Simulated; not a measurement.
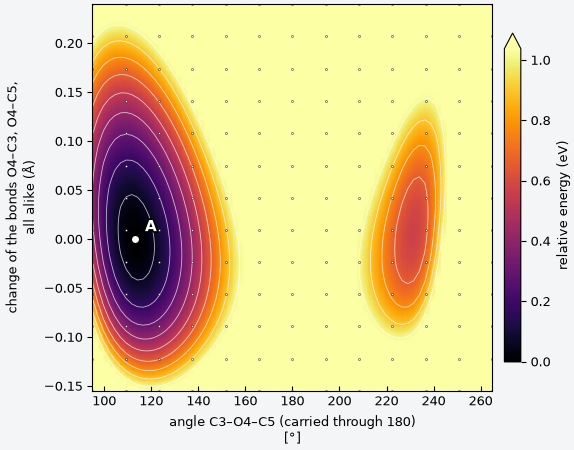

C3H9BO, SMILES BCCOC. 
- Coordinates scanned: (1) angle C3–O4–C5 (carried through 180); (2) change of the bonds O4–C3, O4–C5, all alike.
- Nothing is relaxed (all other coordinates rigid).
- The scan uses a 13 × 13 grid.
- Points are written as (first, second).
- Energies are in eV, from the relaxed molecule at the same level.
- The calculation used RKS PBE-D4/def2-SVP.

The picture shows a smooth colour map with a few white contour lines, dots at the grid points, one colour for all values above the top of the scale, the well A. Between grid points the surface is interpolated.

**Where is the minimum, and how stiff is the well along each coordinate? Take the well at A.**

The interpolated minimum is at the first coordinate ≈ 113.2°, the second coordinate ≈ 0.000 Å. The curvatures there are about 7.2 eV/rad² and 68 eV/Å², with a cross term of about 4.7 eV/(rad·Å). Round the minimum the valley is somewhat tilted: raising the first coordinate shifts the best value of the second coordinate downwards (coupling k₁₂/√(k₁₁k₂₂) about 0.2).

Timing: the run behind this (14 atoms in its input) needed 15 min of wall time on one thread of Arm Neoverse V1. Launch command: `dft run input.yaml --threads 1 --pin off --max-ram 2560MiB --backend cpu --events-out ev --progress --plain --runs-dir out`. The host was shared, and the program was a development build.
